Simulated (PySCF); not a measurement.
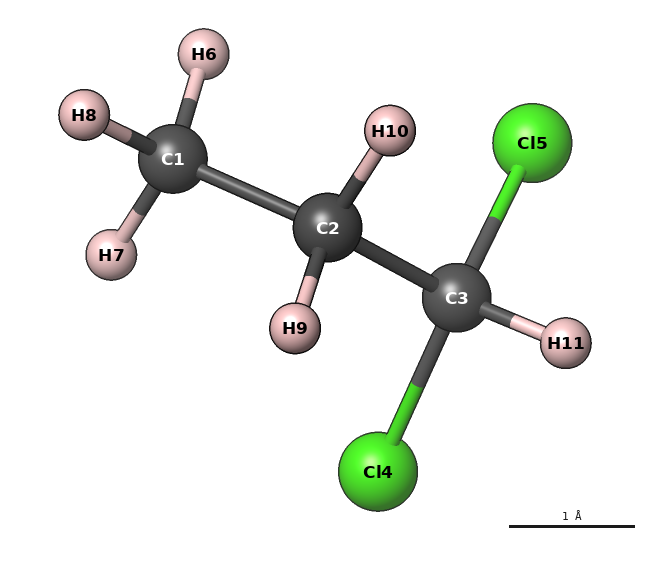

Atoms carry their numbers in the input. The geometry was computed by an optimisation with PBE0-D3(BJ)/def2-SVP. No frequency run is at hand to confirm it as a minimum.

### How are the neighbours of atom 1 arranged?

C1 has 4 neighbours (C2 at 1.52, H6 at 1.10, H7 at 1.10, H8 at 1.10 Å); the arrangement is tetrahedral.

### What is the geometry at C3?

C3 has 4 neighbours (C2 at 1.52, Cl4 at 1.79, Cl5 at 1.79, H11 at 1.10 Å); the arrangement is tetrahedral.

### What is the geometry at C2?

C2 has 4 neighbours (C1 at 1.52, C3 at 1.52, H9 at 1.10, H10 at 1.10 Å); the arrangement is tetrahedral.

### What is the dihedral angle C1–C2–C3–Cl5?

61° in size, that is gauche.

Run time: the PBE0-D3(BJ)/def2-SVP geometry optimisation behind this (11 atoms in its input) needed 20 s (wall time) on one thread of Arm Neoverse V1, with a peak memory of 0.44 GiB. The host was shared, so the time is rough.
